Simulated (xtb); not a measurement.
# Optimise calculation, with input and output: C2HF2N (charge −6)

The run: optimise calculation of C2HF2N, charge −6. Method and program: GFN1-xTB, ALPB solvent acetone (xtb 6.7.1).

The run did not end well. The geometry comes from this level: GFN2-xTB.

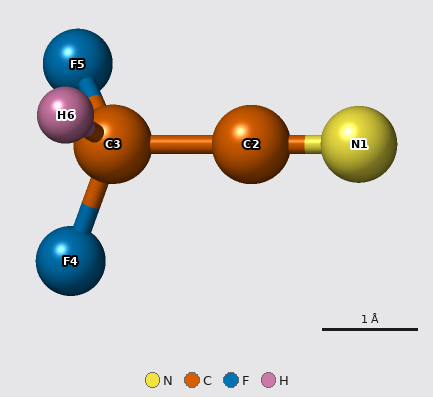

Fig. 1: The structure (ball-and-stick view, seen at a tilt; atoms are numbered from 1 in the order of the input).

**The input (coord)**
```
$coord
      2.130080390417     -3.270624592935      1.147366113828  n
      1.003633544789     -1.530262421199      0.565103700308  c
     -0.446372207898      0.719513221951     -0.152330822906  c
     -2.695618727734      0.060376749682     -1.161406778934  f
      0.806308342855      2.083876586670     -1.906941529621  f
     -0.798031342429      1.937120455831      1.508209317325  h
$end
```

Launch command:
```bash
xtb coord --gfn 1 --cycles 30 --iterations 80 -c -6 --alpb acetone --opt -P 1 | tee xtb.out
```

**The program's output**
```
* xtb version 6.7.1
   ID    Z sym.   atoms
    1    7 n      1
    2    6 c      2, 3
    3    9 f      4, 5
    4    1 h      6

           -------------------------------------------------
          |                Calculation Setup                |
           -------------------------------------------------

          program call               : xtb coord --gfn 1 --cycles 30 --iterations 80 -c -6 --alpb acetone --opt -P 1
          coordinate file            : coord
          omp threads                :                     1

           -------------------------------------------------
          |                 G F N 1 - x T B                 |
           -------------------------------------------------

      * Hamiltonian:
        H0-scaling (s, p, d)           1.850000    2.250000    2.000000
        zeta-weighting                 0.000000
      * Dispersion:
        s8                             2.400000
        a1                             0.630000
        a2                             5.000000
        s9                             0.000000
      * Repulsion:
        kExp                           1.500000
        rExp                           1.000000
      * Coulomb:
        alpha                          2.000000
        third order                    atomic
        anisotropic                    false
      * Halogen bond correction:
        rad-scale                      1.300000
        damping                        0.440000

      * Solvation model:               ALPB
        Solvent                        acetone
        Parameter file                 internal GFN1-xTB/ALPB
        Dielectric constant                2.0700E+01
        Reference state                gsolv [1 M gas/solution]
        Free energy shift                  1.3295E-02 Eh       8.3427E+00 kcal/mol
        Temperature                        2.9815E+02 K
        Density                            7.9000E-01 kg/L
        Solvent mass                       5.8080E+01 g/mol
        Interaction kernel             P16
        Born radius scaling (c1)           2.0185E+00
        Born radii integrator          GBOBC
        Born offset                        0.0000E+00 a0       0.0000E+00 AA
        H-bond correction              true
        Ion screening                  false
        Surface tension                    1.0000E-05 Eh       1.5569E+01 dyn/cm
        Grid points                               230 per atom

          ...................................................
          :                      SETUP                      :
          :.................................................:
          :  # basis functions                  22          :
          :  # atomic orbitals                  22          :
          :  # shells                           12          :
          :  # electrons                        34          :
          :  # halogen bonds                     0          :
          :  max. iterations                    80          :
          :  Hamiltonian                  GFN1-xTB          :
          :  restarted?                      false          :
          :  GBSA solvation                   true          :
          :  PC potential                    false          :
          :  electronic temp.          300.0000000     K    :
          :  accuracy                    1.0000000          :
          :  -> integral cutoff          0.2500000E+02      :
          :  -> integral neglect         0.1000000E-07      :
          :  -> SCF convergence          0.1000000E-05 Eh   :
          :  -> wf. convergence          0.2000000E-04 e    :
          :  Broyden damping             0.4000000          :
          :  net charge                         -6          :
          :  unpaired electrons                  0          :
          ...................................................

 iter      E             dE          RMSdq      gap      omega  full diag
   1    -17.1074677 -0.171075E+02  0.170E+01    8.49       0.0  T
   2    -17.4617346 -0.354267E+00  0.888E+00    4.68       1.0  T
   3    -17.4555564  0.617826E-02  0.294E+00    3.17       1.0  T
   4    -17.3776330  0.779234E-01  0.414E+00    4.82       1.0  T
   5    -17.4790563 -0.101423E+00  0.150E+00    2.75       1.0  T
   6    -17.4661588  0.128976E-01  0.190E+00    2.82       1.0  T
   7    -17.4424700  0.236888E-01  0.248E+00    2.51       1.0  T
   8    -17.4912127 -0.487427E-01  0.136E+00    2.35       1.0  T
   9    -17.4835408  0.767185E-02  0.159E+00    2.32       1.0  T
  10    -17.5207412 -0.372004E-01  0.906E-01    2.25       1.0  T
  11    -17.5081336  0.126077E-01  0.679E-01    2.85       1.0  T
  12    -17.4934039  0.147297E-01  0.117E+00    3.58       1.0  T
  13    -17.4930490  0.354917E-03  0.118E+00    3.60       1.0  T
  14    -17.5011249 -0.807592E-02  0.703E-01    3.43       1.0  T
  15    -17.5063864 -0.526147E-02  0.394E-01    3.22       1.0  T
  16    -17.5094817 -0.309532E-02  0.283E-01    3.05       1.0  T
  17    -17.5139025 -0.442087E-02  0.311E-01    2.86       1.0  T
  18    -17.5188090 -0.490644E-02  0.376E-01    2.73       1.0  T
  19    -17.5117252  0.708374E-02  0.296E-01    2.92       1.0  T
  20    -17.5066933  0.503192E-02  0.283E-01    3.12       1.0  T
  21    -17.5048824  0.181091E-02  0.299E-01    3.21       1.0  T
  22    -17.5012019  0.368055E-02  0.415E-01    3.40       1.0  T
  23    -17.4988860  0.231591E-02  0.565E-01    3.49       1.0  T
  24    -17.4978313  0.105471E-02  0.656E-01    3.53       1.0  T
  25    -17.4979731 -0.141838E-03  0.643E-01    3.53       1.0  T
  26    -17.4987962 -0.823115E-03  0.578E-01    3.51       1.0  T
  27    -17.4991999 -0.403699E-03  0.558E-01    3.51       1.0  T
  28    -17.4989736  0.226328E-03  0.590E-01    3.54       1.0  T
  29    -17.4993501 -0.376504E-03  0.558E-01    3.53       1.0  T
  30    -17.5027135 -0.336342E-02  0.351E-01    3.38       1.0  T
  31    -17.5056017 -0.288817E-02  0.274E-01    3.24       1.0  T
  32    -17.5088190 -0.321729E-02  0.265E-01    3.08       1.0  T
  33    -17.5153548 -0.653585E-02  0.337E-01    2.84       1.0  T
  34    -17.5255824 -0.102276E-01  0.472E-01    2.60       1.0  T
  35    -17.5686256 -0.430432E-01  0.135E+00    1.92       1.0  T
  36    -12.7188161  0.484981E+01  0.229E+01    3.59       1.0  T
  37    -12.1351193  0.583697E+00  0.213E+02   25.01       1.0  T
  38    -11.8353809  0.299738E+00  0.144E+03 4020.49       1.0  T
  39    -11.8618773 -0.264964E-01  0.915E+03********       1.0  T
  40    -11.8573580  0.451926E-02  0.497E+04********       1.0  T
  41    -11.8581443 -0.786230E-03  0.239E+05********       1.0  T
  42    -11.8579985  0.145790E-03  0.103E+06********       1.0  T
  43    -11.8580261 -0.275965E-04  0.399E+06********       1.0  T
  44    -11.8580210  0.508320E-05  0.142E+07********       1.0  T
  45    -11.8580218 -0.794463E-06  0.462E+07********       1.0  T
  46    -11.8580217  0.373649E-07  0.140E+08********       1.0  T
  47    -11.8580217  0.565058E-07  0.393E+08********       1.0  T
  48    -11.8580217 -0.440593E-07  0.103E+09********       1.0  T
  49    -11.8580217  0.254640E-07  0.256E+09********       1.0  T
  50    -11.8580217 -0.136192E-07  0.596E+09********       1.0  T
  51    -11.8580217  0.715980E-08  0.131E+10********       1.0  T
  52    -11.8580217 -0.380656E-08  0.275E+10********       1.0  T
  53    -11.8580217  0.205830E-08  0.547E+10********       1.0  T
  54    -11.8580217 -0.114002E-08  0.104E+11********       1.0  T
  55    -11.8580217  0.659449E-09  0.188E+11********       1.0  T
  56    -11.8580217 -0.394989E-09  0.326E+11********       1.0  T
  57    -11.8580217  0.242030E-09  0.543E+11********       1.0  T
  58    -11.8580217 -0.163066E-09  0.868E+11********       1.0  T
  59    -11.8580217  0.121089E-09  0.134E+12********       1.0  T
  60    -11.8580217 -0.921982E-10  0.198E+12********       1.0  T
  61    -11.8580217  0.624194E-10  0.284E+12********       1.0  T
  62    -11.8580217 -0.469029E-10  0.392E+12********       1.0  T
  63    -11.8580217  0.365059E-10  0.524E+12********       1.0  T
  64    -11.8580217 -0.201954E-10  0.679E+12********       1.0  T
  65    -11.8580217  0.369482E-11  0.851E+12********       1.0  T
  66    -11.8580217  0.872191E-11  0.104E+13********       1.0  T
  67    -11.8580217 -0.932943E-11  0.122E+13********       1.0  T
  68    -11.8580217  0.335607E-10  0.141E+13********       1.0  T
  69    -11.8580217 -0.231566E-10  0.157E+13********       1.0  T
  70    -11.8580217  0.718181E-11  0.171E+13********       1.0  T
  71    -11.8580217 -0.103437E-10  0.181E+13********       1.0  T
  72    -11.8580217  0.296030E-10  0.187E+13********       1.0  T
  73    -11.8580217 -0.645599E-10  0.188E+13********       1.0  T
  74    -11.8580217  0.915872E-10  0.185E+13********       1.0  T
  75    -11.8580217 -0.112701E-09  0.177E+13********       1.0  T
  76    -11.8580217  0.127184E-09  0.166E+13********       1.0  T
  77    -11.8580217 -0.137003E-09  0.152E+13********       1.0  T
  78    -11.8580217  0.172093E-09  0.137E+13********       1.0  T
  79    -11.8580217 -0.181332E-09  0.120E+13********       1.0  T
  80    -11.8580217  0.183576E-09  0.103E+13********       1.0  T

   *** convergence criteria cannot be satisfied within 80 iterations ***

         #    Occupation            Energy/Eh            Energy/eV
      -------------------------------------------------------------
         1        2.0000******************************************
       ...           ...                  ...                  ...
        11        2.0000******************************************
        12        2.0000******************************************
        13        2.0000******************************************
        14        2.0000******************************************
        15        2.0000******************************************
        16        2.0000******************************************
        17        2.0000****************************************** (HOMO)
        18              ****************************************** (LUMO)
        19              ******************************************
        20              ******************************************
        21              ******************************************
        22              ******************************************
      -------------------------------------------------------------
                  HL-Gap********************* Eh****************** eV
             Fermi-level                  NaN Eh               NaN eV

 SCC (total)                   0 d,  0 h,  0 min,  0.011 sec
 SCC setup                      ...        0 min,  0.000 sec (  1.408%)
 Dispersion                     ...        0 min,  0.000 sec (  0.170%)
 classical contributions        ...        0 min,  0.000 sec (  0.049%)
 integral evaluation            ...        0 min,  0.001 sec (  7.126%)
 iterations                     ...        0 min,  0.008 sec ( 77.488%)
 molecular gradient             ...        0 min,  0.001 sec ( 13.092%)
 printout                       ...        0 min,  0.000 sec (  0.606%)

########################################################################
[ERROR] Program stopped due to fatal error
-3- Single point calculation terminated
-2- xtb_calculator_singlepoint: Electronic structure method terminated
-1- scf: Self consistent charge iterator did not converge
########################################################################
```

**Standard error**
```
ERROR STOP
Error termination. Backtrace:
abnormal termination of xtb
```

**What the run reported**

| quantity | value |
| --- | --- |
| outcome | not converged |
| electrons treated | 34 |
| basis functions | 22 |
| hardware | 1 thread of Intel Xeon (Sapphire Rapids), 64 GiB of memory available, shared host |
| peak memory | 0.076 GiB |

**What went wrong**

Some settings of this run were drawn to be unusual or wrong (max_iter set to 80; opt_cycles set to 30; charge set to -6 (from 0)). The run did not converge. Its last values are not results.

Time and hardware: the xtb run behind this (6 atoms in its input) lasted 0.06 s of wall time on one thread of Intel Xeon Platinum 8488C (Sapphire Rapids). The machine was shared with other jobs.
